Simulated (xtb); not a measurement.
# Na2 (SMILES [Na][Na]): GFN0-xTB

Aim: the vertical singlet–triplet gap of Na2 at GFN0-xTB, from 2 runs. 

The results are computed with xtb 6.7.1.

## Step 1: The system as given

Na2 has 2 atoms, charge 0, and is taken as a singlet. As SMILES, `[Na][Na]`. The shape comes from GFN2-xTB, which is rough for such elements, and wasn't checked as a minimum.

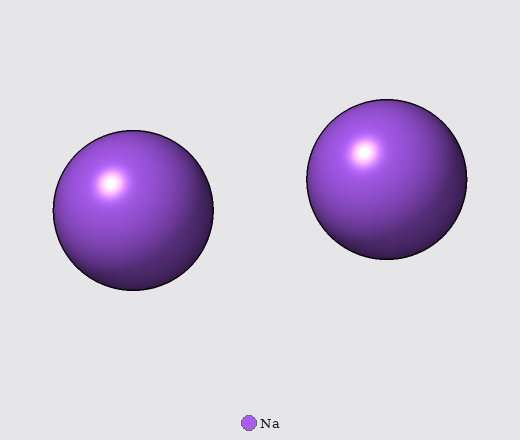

Viewed from a chosen angle; sodium purple.

## Step 2: Energy and gradient at GFN0-xTB

The input, geom.xyz:

```xyz
2

Na     0.000000     0.000000     0.000000
Na     0.000000     0.000000     2.736820
```

Command:

```console
$ xtb geom.xyz --grad --gfn 0 --parallel 1 > xtb.out
```

Output:

```text
* xtb version 6.7.1
   ID    Z sym.   atoms
    1   11 Na     1, 2

           -------------------------------------------------
          |                Calculation Setup                |
           -------------------------------------------------

          program call               : xtb geom.xyz --grad --gfn 0 --parallel 1
          coordinate file            : geom.xyz
          omp threads                :                     1

           -------------------------------------------------
          |                 G F N 0 - x T B                 |
           -------------------------------------------------

      * Hamiltonian:
        H0-scaling (s, p, d)           2.000000    2.486800    2.270000
        zeta-weighting                 1.000000
      * Dispersion:
        s8                             2.850000
        a1                             0.800000
        a2                             4.600000
        s9                             0.000000
      * Repulsion:
        kExp                           1.500000
        rExp                           1.000000
      * Coulomb:
        alpha                          0.000000
        third order                    atomic
        anisotropic                    false
      * Polar bond correction:
        rad-shift                      0.053700
        strength                      -0.012900
        en-exp                         3.484700
        en-scale                       0.509700

          ...................................................
          :                      SETUP                      :
          :.................................................:
          :  # basis functions                   8          :
          :  # atomic orbitals                   8          :
          :  # shells                            4          :
          :  # electrons                         2          :
          :  electronic temp.          300.0000000     K    :
          :  accuracy                    1.0000000          :
          :  -> integral cutoff          0.2500000E+02      :
          :  -> integral neglect         0.1000000E-07      :
          ...................................................
  Checking positiv definite overlap ...  done.

         #    Occupation            Energy/Eh            Energy/eV
      -------------------------------------------------------------
         1        2.0000           -0.4255251             -11.5791 (HOMO)
         2                         -0.2638282              -7.1791 (LUMO)
         3                         -0.2638282              -7.1791
         4                         -0.2535614              -6.8998
         5                          0.0413084               1.1241
         6                          0.5717796              15.5589
       ...                                ...                  ...
         8                          7.9144557             215.3633
      -------------------------------------------------------------
                  HL-Gap            0.1616969 Eh            4.4000 eV
             Fermi-level            0.0000000 Eh            0.0000 eV

 EHT (total)                   0 d,  0 h,  0 min,  0.001 sec
 EHT setup                      ...        0 min,  0.000 sec ( 10.694%)
 Coordination number            ...        0 min,  0.000 sec (  7.312%)
 EEQ model density              ...        0 min,  0.000 sec (  4.159%)
 D4 Dispersion                  ...        0 min,  0.000 sec ( 18.886%)
 Integral evaluation            ...        0 min,  0.000 sec ( 12.670%)
 Cholesky factorization         ...        0 min,  0.000 sec (  4.451%)
 Zeroth order Hamiltonian       ...        0 min,  0.000 sec ( 19.593%)
 Gradient calculation           ...        0 min,  0.000 sec ( 10.138%)

         :::::::::::::::::::::::::::::::::::::::::::::::::::::
         ::                     SUMMARY                     ::
         :::::::::::::::::::::::::::::::::::::::::::::::::::::
         :: total energy              -0.849592604770 Eh    ::
         :: gradient norm              0.003899574434 Eh/a0 ::
         :: HOMO-LUMO gap              4.399996722734 eV    ::
         ::.................................................::
         :: H0 energy                 -0.851050278219 Eh    ::
         :: repulsion energy           0.001506111347 Eh    ::
         :: electrostat energy         0.000000000000 Eh    ::
         :: -> Gsolv                   0.000000000000 Eh    ::
         ::    -> Gsasa                0.000000000000 Eh    ::
         ::    -> Gshift               0.000000000000 Eh    ::
         :: dispersion energy         -0.000048437898 Eh    ::
         :: short-range corr.          0.000000000000 Eh    ::
         :: add. restraining           0.000000000000 Eh    ::
         :: total charge              -0.000000000000 e     ::
         :::::::::::::::::::::::::::::::::::::::::::::::::::::

           -------------------------------------------------
          |                Property Printout                |
           -------------------------------------------------

    * Orbital Energies and Occupations

         #    Occupation            Energy/Eh            Energy/eV
      -------------------------------------------------------------
         1        2.0000           -0.4255251             -11.5791 (HOMO)
         2                         -0.2638282              -7.1791 (LUMO)
         3                         -0.2638282              -7.1791
         4                         -0.2535614              -6.8998
         5                          0.0413084               1.1241
         6                          0.5717796              15.5589
         7                          0.5717796              15.5589
         8                          7.9144557             215.3633
      -------------------------------------------------------------
                  HL-Gap            0.1616969 Eh            4.4000 eV
             Fermi-level            0.0000000 Eh            0.0000 eV

     #   Z          covCN         q      C6AA      α(0)
     1  11 Na       0.979    -0.000   109.240    32.400
     2  11 Na       0.979     0.000   109.240    32.400

 Mol. C6AA /au·bohr⁶  :        436.961179
 Mol. C8AA /au·bohr⁸  :      56857.597107
 Mol. α(0) /au        :         64.799448

Wiberg/Mayer (AO) data.
largest (>0.10) Wiberg bond orders for each atom

 ---------------------------------------------------------------------------
     #   Z sym  total        # sym  WBO       # sym  WBO       # sym  WBO
 ---------------------------------------------------------------------------
     1  11 Na   1.000 --     2 Na   1.000
     2  11 Na   1.000 --     1 Na   1.000
 ---------------------------------------------------------------------------

Topologies differ in total number of bonds
Writing topology from bond orders to xtbtopo.mol

 dipole moment from electron density (au)
     X       Y       Z
  -0.0000  -0.0000  -0.0000  total (Debye):    0.000

           -------------------------------------------------
          | TOTAL ENERGY               -0.849592604770 Eh   |
          | GRADIENT NORM               0.003899574434 Eh/α |
          | HOMO-LUMO GAP               4.399996722734 eV   |
           -------------------------------------------------

------------------------------------------------------------------------
------------------------------------------------------------------------
 total:
 * wall-time:     0 d,  0 h,  0 min,  0.017 sec
 *  cpu-time:     0 d,  0 h,  0 min,  0.017 sec
 * ratio c/w:     1.000 speedup
 SCF:
 * wall-time:     0 d,  0 h,  0 min,  0.001 sec
 *  cpu-time:     0 d,  0 h,  0 min,  0.001 sec
 * ratio c/w:     0.995 speedup
```

Standard error:

```text
normal termination of xtb
```

It took 0.075 s on 1 thread of AMD EPYC 7R43 (Zen 3), shared host.

## Step 3: The triplet

The input, struc.xyz:

```xyz
2
25681-79-2
Na     0.00000000     0.00000000     0.00000000
Na     0.00000000     0.00000000     2.73682000
```

Command:

```console
$ xtb struc.xyz --uhf 2 --json --grad --gfn 0 -P 1 | tee struc.out
```

Output:

```text
* xtb version 6.7.1
   ID    Z sym.   atoms
    1   11 Na     1, 2

           -------------------------------------------------
          |                Calculation Setup                |
           -------------------------------------------------

          program call               : xtb struc.xyz --uhf 2 --json --grad --gfn 0 -P 1
          coordinate file            : struc.xyz
          omp threads                :                     1

           -------------------------------------------------
          |                 G F N 0 - x T B                 |
           -------------------------------------------------

      * Hamiltonian:
        H0-scaling (s, p, d)           2.000000    2.486800    2.270000
        zeta-weighting                 1.000000
      * Dispersion:
        s8                             2.850000
        a1                             0.800000
        a2                             4.600000
        s9                             0.000000
      * Repulsion:
        kExp                           1.500000
        rExp                           1.000000
      * Coulomb:
        alpha                          0.000000
        third order                    atomic
        anisotropic                    false
      * Polar bond correction:
        rad-shift                      0.053700
        strength                      -0.012900
        en-exp                         3.484700
        en-scale                       0.509700

          ...................................................
          :                      SETUP                      :
          :.................................................:
          :  # basis functions                   8          :
          :  # atomic orbitals                   8          :
          :  # shells                            4          :
          :  # electrons                         2          :
          :  electronic temp.          300.0000000     K    :
          :  accuracy                    1.0000000          :
          :  -> integral cutoff          0.2500000E+02      :
          :  -> integral neglect         0.1000000E-07      :
          ...................................................
  Checking positiv definite overlap ...  done.

         #    Occupation            Energy/Eh            Energy/eV
      -------------------------------------------------------------
         1        1.0000           -0.4255251             -11.5791
         2        0.5000           -0.2638282              -7.1791 (HOMO)
         3        0.5000           -0.2638282              -7.1791 (LUMO)
         4        0.0000           -0.2535614              -6.8998
         5                          0.0413084               1.1241
         6                          0.5717796              15.5589
         7                          0.5717796              15.5589
         8                          7.9144557             215.3633
      -------------------------------------------------------------
                  HL-Gap            0.0000000 Eh            0.0000 eV
             Fermi-level            0.0000000 Eh            0.0000 eV

 EHT (total)                   0 d,  0 h,  0 min,  0.001 sec
 EHT setup                      ...        0 min,  0.000 sec ( 11.081%)
 Coordination number            ...        0 min,  0.000 sec (  6.520%)
 EEQ model density              ...        0 min,  0.000 sec (  4.292%)
 D4 Dispersion                  ...        0 min,  0.000 sec ( 19.652%)
 Integral evaluation            ...        0 min,  0.000 sec ( 12.415%)
 Cholesky factorization         ...        0 min,  0.000 sec (  3.929%)
 Zeroth order Hamiltonian       ...        0 min,  0.000 sec ( 15.727%)
 Gradient calculation           ...        0 min,  0.000 sec ( 10.578%)

         :::::::::::::::::::::::::::::::::::::::::::::::::::::
         ::                     SUMMARY                     ::
         :::::::::::::::::::::::::::::::::::::::::::::::::::::
         :: total energy              -0.689212758441 Eh    ::
         :: gradient norm              0.006898899329 Eh/a0 ::
         :: HOMO-LUMO gap              0.000000000000 eV    ::
         ::.................................................::
         :: H0 energy                 -0.690670431890 Eh    ::
         :: repulsion energy           0.001506111347 Eh    ::
         :: electrostat energy         0.000000000000 Eh    ::
         :: -> Gsolv                   0.000000000000 Eh    ::
         ::    -> Gsasa                0.000000000000 Eh    ::
         ::    -> Gshift               0.000000000000 Eh    ::
         :: dispersion energy         -0.000048437898 Eh    ::
         :: short-range corr.          0.000000000000 Eh    ::
         :: add. restraining           0.000000000000 Eh    ::
         :: total charge              -0.000000000000 e     ::
         :::::::::::::::::::::::::::::::::::::::::::::::::::::

           -------------------------------------------------
          |                Property Printout                |
           -------------------------------------------------

    * Orbital Energies and Occupations

         #    Occupation            Energy/Eh            Energy/eV
      -------------------------------------------------------------
         1        1.0000           -0.4255251             -11.5791
         2        0.5000           -0.2638282              -7.1791 (HOMO)
         3        0.5000           -0.2638282              -7.1791 (LUMO)
         4        0.0000           -0.2535614              -6.8998
         5                          0.0413084               1.1241
         6                          0.5717796              15.5589
         7                          0.5717796              15.5589
         8                          7.9144557             215.3633
      -------------------------------------------------------------
                  HL-Gap            0.0000000 Eh            0.0000 eV
             Fermi-level            0.0000000 Eh            0.0000 eV

     #   Z          covCN         q      C6AA      α(0)
     1  11 Na       0.979    -0.000   109.240    32.400
     2  11 Na       0.979     0.000   109.240    32.400

 Mol. C6AA /au·bohr⁶  :        436.961179
 Mol. C8AA /au·bohr⁸  :      56857.597107
 Mol. α(0) /au        :         64.799448

Wiberg/Mayer (AO) data.
largest (>0.10) Wiberg bond orders for each atom

 ---------------------------------------------------------------------------
     #   Z sym  total        # sym  WBO       # sym  WBO       # sym  WBO
 ---------------------------------------------------------------------------
     1  11 Na   0.750 --     2 Na   0.750
     2  11 Na   0.750 --     1 Na   0.750
 ---------------------------------------------------------------------------

Topologies differ in total number of bonds
Writing topology from bond orders to xtbtopo.mol

 dipole moment from electron density (au)
     X       Y       Z
   0.0000  -0.0000  -0.0000  total (Debye):    0.000

           -------------------------------------------------
          | TOTAL ENERGY               -0.689212758441 Eh   |
          | GRADIENT NORM               0.006898899329 Eh/α |
          | HOMO-LUMO GAP               0.000000000000 eV   |
           -------------------------------------------------

------------------------------------------------------------------------
------------------------------------------------------------------------
 total:
 * wall-time:     0 d,  0 h,  0 min,  0.026 sec
 *  cpu-time:     0 d,  0 h,  0 min,  0.026 sec
 * ratio c/w:     1.000 speedup
 SCF:
 * wall-time:     0 d,  0 h,  0 min,  0.001 sec
 *  cpu-time:     0 d,  0 h,  0 min,  0.001 sec
 * ratio c/w:     0.999 speedup
```

Standard error:

```text
normal termination of xtb
```

Run time: 0.094 s. Hardware: 1 thread of AMD EPYC 7R43 (Zen 3), shared host.

## Step 4: Summary of results

Level: GFN0-xTB.

| quantity | value |
| --- | --- |
| singlet: total energy | -0.84959 Eh |
| singlet: dipole moment | 0.00 D |
| singlet: HOMO energy | -11.58 eV |
| singlet: LUMO energy | -7.18 eV |
| singlet: HOMO–LUMO gap | 4.40 eV |
| singlet: dispersion energy | -0.13 kJ/mol |
| singlet: largest force on an atom | 0.142 eV/Å |
| singlet: mean polarisability (D4 model) | 64.8 bohr³ |
| triplet: total energy | -0.68921 Eh |
| triplet: dipole moment | 0.00 D |
| triplet: HOMO energy (partly filled) | -7.18 eV |
| triplet: LUMO energy | -7.18 eV |
| triplet: dispersion energy | -0.13 kJ/mol |
| triplet: largest force on an atom | 0.251 eV/Å |
| triplet: mean polarisability (D4 model) | 64.8 bohr³ |
| vertical energy of the triplet above the singlet | 4.364 eV |

In words: The method runs without spin polarisation, so open shells lack the exchange term that lowers high spin: such gaps come out too high and can have the wrong sign. At this shape the triplet lies 4.36 eV (101 kcal/mol) above the singlet.
